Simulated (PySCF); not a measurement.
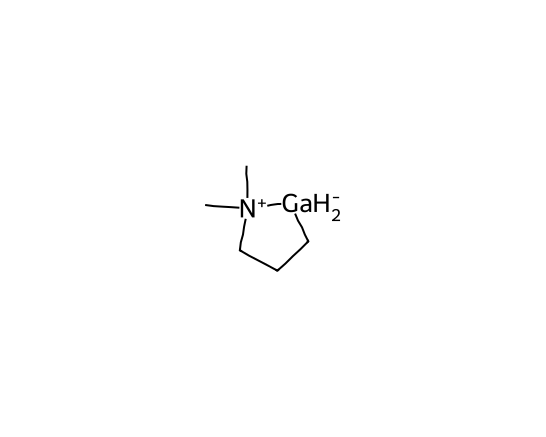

Structural formula above. Computed geometry: PBE0-D3(BJ)/def2-SVP optimisation. No frequency run is at hand to confirm it as a minimum.

What does the molecule look like in three dimensions?

It has 21 atoms: 5 carbon, 14 hydrogen, 1 gallium and 1 nitrogen (C5H14GaN). Its SMILES string is `C[N+]1(C)CC[CH2][GaH2-]1`. Coordination, clear cases only: 5 C tetrahedral; 1 N tetrahedral.

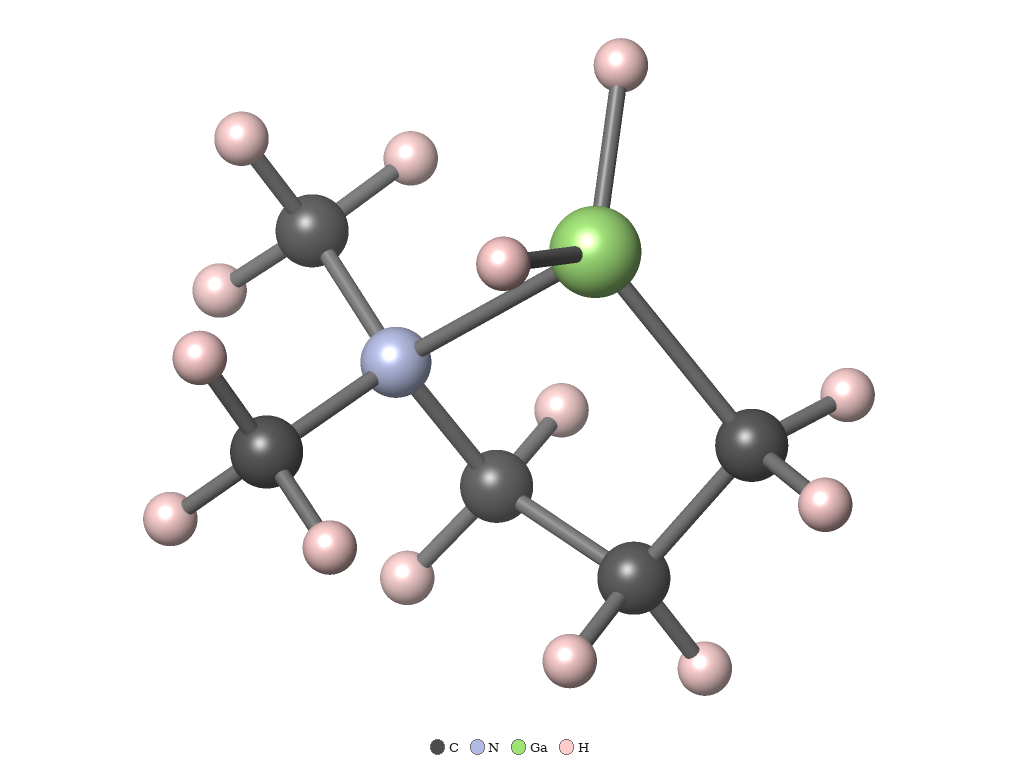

Cost: the PBE0-D3(BJ)/def2-SVP geometry optimisation behind this (21 atoms in its input) took 6.4 min of wall time on one thread of Intel Xeon at 2.5 GHz, with a peak memory of 0.89 GiB. The host was shared with other jobs.
